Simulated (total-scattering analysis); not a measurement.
# Pair distribution function of liquid C

The sample is liquid C at 6000 K, 64 atoms in a periodic box. The method: ab initio molecular dynamics, DFT, PBE, plane waves, PAW, Langevin thermostat, no spin, fixed volume, run in the unnamed code. The density is 2.90 g/cm³, the mean pressure 38.7 GPa. All curves are averages over 1.2 ps. Such a short run of a small cell gives bond lengths well, but not slow rearrangements or the number of rare bonds. It starts from the last frame of a classical run.

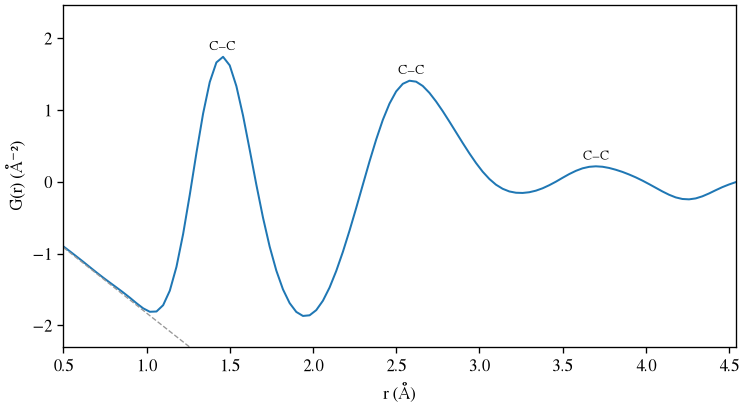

The first peak marks the nearest neighbours, whose g(r) is highest at 1.41 Å; up to the first minimum of g(r), at 1.94 Å, there are 3.4 of them. g(r) is still 0.4 there, so the count depends on where the shell is taken to end. At small r no two atoms meet, and G(r) follows −4πρ₀r (dashed) with ρ₀ = 0.1454 atoms per Å³. Measured curves are checked by that slope. The curve includes the broadening of a measurement up to Q = 20 Å⁻¹ with a Lorch window.

Values given without a source come from calculations.

Measured cost: 70 min on 4 threads of Arm Neoverse V2, shared host (unnamed code, dynamics of 2326 steps, PBE, C, 64 atoms, k-mesh 1×1×1, cutoff 420 eV).
